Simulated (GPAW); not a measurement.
# Eigenchannels: H₂ in line between two Na chains

The transmission of H₂ in line between two Na chains is taken apart here into eigenchannels, independent ways through the junction (PBE in GPAW, DZP basis). They are numbered by size at each energy, so that one number can stand for different waves at different energies. The atoms stand where they were built, without relaxation. Both spins are treated alike.

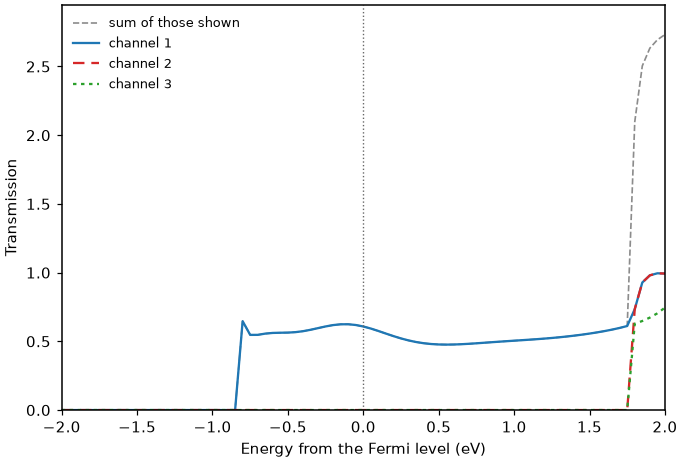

At the Fermi level channel 1, channel 2 and channel 3 pass 0.61, 0.00 and 0.00 of an electron wave for each spin; at low temperature practically all the current takes one of them. In this window channel 2 passes more than a tenth only from 1.80 eV on. The leads are straight, evenly spaced chains, which a free chain of such atoms needn't be.

Values given without a source come from calculations.

Cost of the run (GPAW, transmission, PBE, LCAO, Na6H, 14 atoms, k-mesh 1×1×2, basis dzp, transverse mesh 1×1): 95 s of wall time on 2 threads of Intel Xeon 6975P-C (Granite Rapids), shared host.
